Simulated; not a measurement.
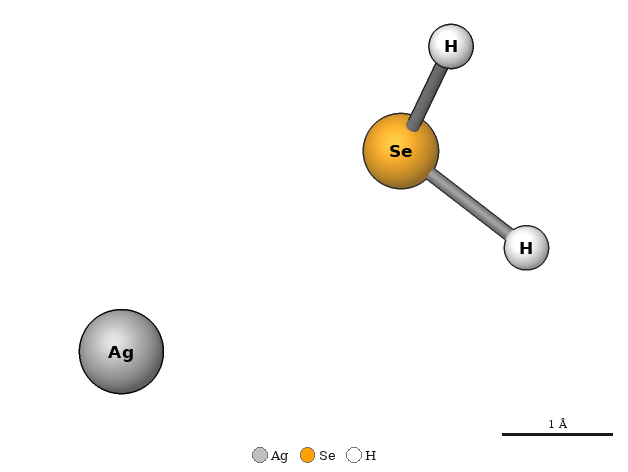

Figure made from data computed with an electronic-structure code.

Rendered structure (ball-and-stick style).

The species has charge +1 and is a spin singlet. Geometry: a pair of rigid molecules at a changed separation.

### Which formula does it have?

AgH2Se(+), 4 atoms: 1 silver, 2 hydrogen and 1 selenium. Judged by distances it falls into 2 fragments: Ag, H2Se.

### How many bonds of each kind are drawn?

2 Se–H.

### What is its SMILES?

[Ag+].[SeH2]

Cost: the PBE-D4/def2-TZVPPD run behind this (4 atoms in its input) took 3.4 s of wall time on 2 threads of Arm Neoverse V1. The host was shared with other jobs. The program was a development build.
